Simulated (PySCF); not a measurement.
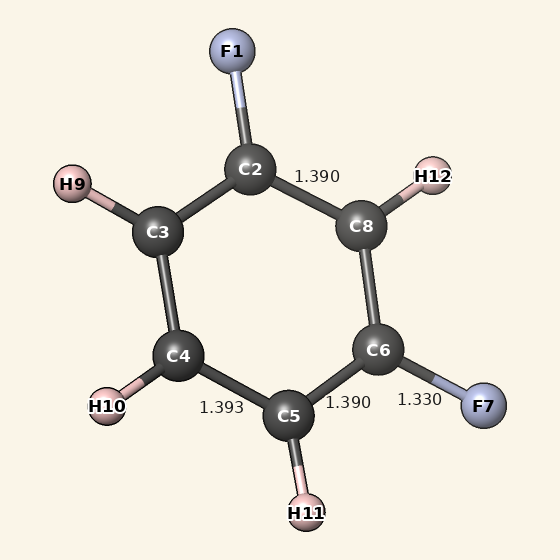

Bond lengths are marked in Å; every bond is drawn as one stick. The geometry was computed by an optimisation with PBE0-D3(BJ)/def2-SVP. No frequency run is at hand to confirm it as a minimum.

### Assign a bond order to each marked bond.

C2–C8 aromatic; C4–C5 aromatic; C5–C6 aromatic; C6–F7 single.

### Write the SMILES.

Fc1cccc(F)c1

Timing: the PBE0-D3(BJ)/def2-SVP geometry optimisation behind this (12 atoms in its input) needed 34 s on one thread (processor not recorded).
